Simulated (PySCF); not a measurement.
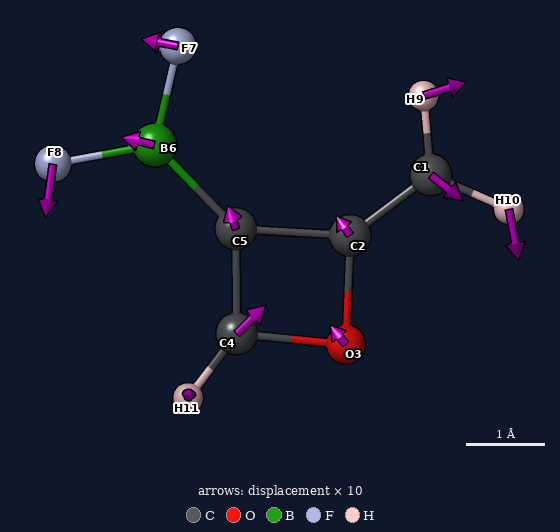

A relaxation of C₄H₃BF₂O. The starting structure is drawn; purple arrows show the displacements, 10 times their true length. The two geometries are superimposed by the best rigid fit.

Style: ball-and-stick. Shown face on.

The start comes from GFN2-xTB. Its atoms were then displaced at random by about 0.01 Å.

Method: PySCF 2.14.0, density-fitted response routines, PBE0-D3(BJ)/def2-SVP geometry optimisation, gas phase. 

**What did the optimiser do to the structure, and how much energy did it gain?**

Over 6 geometry steps the energy falls by 19.8 kJ/mol. The atom that moves furthest after the best rigid fit is F8 (0.072 Å). By element the largest moves are F 0.072 Å, H 0.070 Å, C 0.055 Å, B 0.046 Å, O 0.034 Å. Among the contacts that change: O3–C4 1.420 → 1.361 Å, C1–H9 1.041 → 1.090 Å, C4–H11 1.047 → 1.091 Å, B6–F8 1.341 → 1.324 Å. Among the angles between lasting bonds that change: C1–C2–O3 129.5° → 125.9°, F7–B6–F8 113.6° → 117.2°, C1–C2–C5 139.5° → 143.0°. Cost: 45 s on 1 thread of Arm Neoverse V1, on a shared host.
